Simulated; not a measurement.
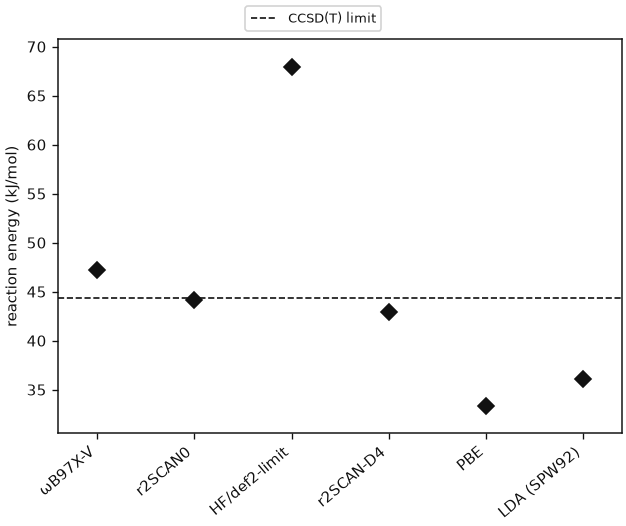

Electronic reaction energy of C₂H₇ClOSi (CCO[SiH2]Cl) + H₂S₂ (SS) → SiH₃S₂Cl (SS[SiH2]Cl) + C₂H₆O (CCO) (SMILES in brackets) at several levels (functionals in def2-TZVPP unless a basis is named), isolated molecules at PBE0-D4 triple-zeta geometries, minima by their frequencies, no zero-point or thermal terms. The line is frozen-core CCSD(T) at the basis limit (MP2 extrapolated from triple and quadruple zeta, plus CCSD(T) less MP2 in a smaller set). No dispersion term is added to r2SCAN0 and PBE.

Question: What do zero-point energy and temperature add?

Answer: Zero-point change 5.3 kJ/mol; at 298.15 K and 1 bar the CCSD(T) limit plus thermal terms gives an enthalpy of reaction of 49.9 and a free energy of 49.5 kJ/mol (harmonic PBE0-D4 modes, ideal gas).

Question: Give the values.

Answer:
```csv
level,kJ/mol,less CCSD(T) limit
ωB97X-V,47.2,2.9
r2SCAN0,44.2,−0.2
HF/def2-limit,68.0,23.6
r2SCAN-D4,42.9,−1.5
PBE,33.4,−11.0
LDA (SPW92),36.1,−8.3
CCSD(T) limit,44.4,0.0
```

Known limits of this run: one conformer of each flexible molecule.
